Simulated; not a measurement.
```sh
dft run in.yaml --threads 2 --pin off --events-out ev --progress --plain --max-ram 4352MiB
```

```yaml
crystal:
  periodic: [false, false, false]
  atoms:
    - {symbol: O, position_ang: [0.817411, -2.286446, 0.928825]}
    - {symbol: B, position_ang: [0.471245, -1.215876, 0.510440]}
    - {symbol: Si, position_ang: [-0.083922, 0.571035, -0.175796]}
    - {symbol: Cl, position_ang: [-1.946037, 0.386325, -1.002391]}
    - {symbol: H, position_ang: [0.875434, 1.015016, -1.210177]}
    - {symbol: H, position_ang: [-0.134132, 1.529945, 0.949111]}
basis:
  gaussian: {orbitals: def2-TZVPP}
hamiltonian: {xc: {name: B3LYP}, dispersion: d4}
```

Describe the molecule in this file.

The molecule is BClH₂OSi. SMILES: `O=B[SiH2]Cl`. It has no ring. Among its groups: Si–H bond. The point group is Cs. Coordination: 1 B linear; 1 Si tetrahedral.

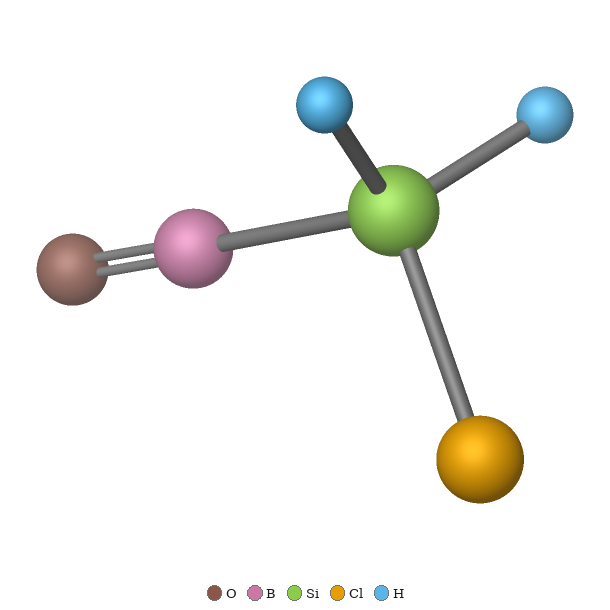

Timing: the B3LYP-D4/def2-TZVPP run behind this (6 atoms in its input) took 3.1 s of wall time on 2 threads of Arm Neoverse V1. The host was shared, so the time is rough. The program was a development build.
